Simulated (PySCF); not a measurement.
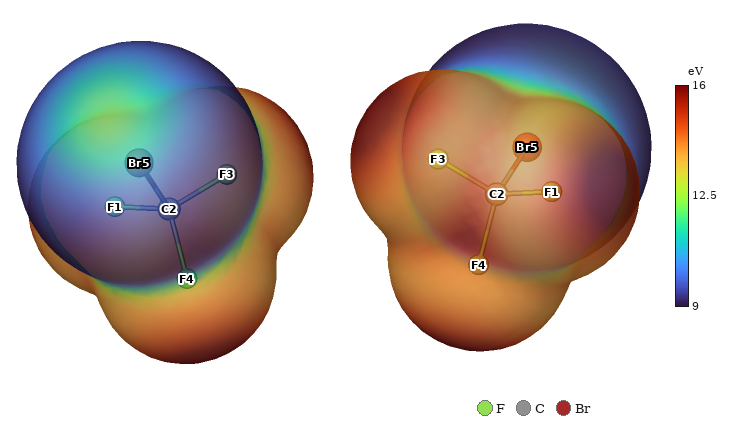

Figure. CBrF3, SMILES `FC(F)(F)Br`. Average local ionisation energy on the surface of electron density 0.001 a.u. (back view left, front view right).

Computed with PySCF, TPSSh/def2-SVP, geometry: GFN2-xTB. No frequency check shows the geometry to be a minimum. GFN2-xTB bond lengths at metals and heavier atoms can be off by up to 0.1 Å and shapes distorted, which carries into these values.

Input

```python
import numpy as np
from pyscf import gto, scf, dft
from pyscf.scf import atom_ks, atom_hf
from scipy.linalg import block_diag

def solve(mol, dm0=None, hcore=None):
    mf = (dft.UKS if mol.spin else dft.RKS)(mol, xc='tpssh')
    mf.grids.level = 3
    mf = mf.density_fit(auxbasis='def2-universal-jkfit')
    mf.conv_tol, mf.max_cycle = 1e-8, 80
    if hcore is not None:
        mf.get_hcore = lambda *args: hcore
    mf.kernel(dm0)
    if not mf.converged:
        mf = mf.newton().run(mf.mo_coeff, mf.mo_occ, max_cycle=30)
    assert mf.converged, 'SCF not converged'
    return mf

mol = gto.M(atom='''
F     -1.27124    -1.21129    -0.25866
C     -0.81857    -0.00003     0.00000
F     -1.27125     0.38165     1.17834
F     -1.27123     0.82966    -0.91969
Br     1.12100     0.00000     0.00000
''', basis='def2-svp', charge=0, spin=0, verbose=4)
mf = solve(mol)
mf.analyze()
# spherically averaged free atoms, for the promolecule
atm = atom_ks.get_atm_nrks(mol, xc='tpssh')
pro = block_diag(*[(atm[a[0]][2] * atm[a[0]][3]) @ atm[a[0]][2].T for a in mol._atom])
np.savez('result.npz', e=mf.e_tot, c=mf.mo_coeff, occ=mf.mo_occ, eps=mf.mo_energy, pro=pro, dip=mf.dip_moment(verbose=0), s2=mf.spin_square()[0])
```

Launched as:

```sh
OMP_NUM_THREADS=1 python input.py
```

The run took 19 s on 1 thread of Arm Neoverse N1, on a shared host, peak memory 0.41 GiB.

Partitions, critical points and surface values were worked out afterwards from this run's density.

Where are the most loosely bound electrons on this surface?

The lowest value is 9.1 eV, 2.2 Å from Br5, and at like points elsewhere. Further minima include 14.0 eV, 1.6 Å from F1, and at like points elsewhere. For comparison, the highest occupied orbital lies at −8.3 eV.

What volume does the surface enclose, and what is the dipole moment?

About 83 Å³; the dipole moment is 0.2 D.
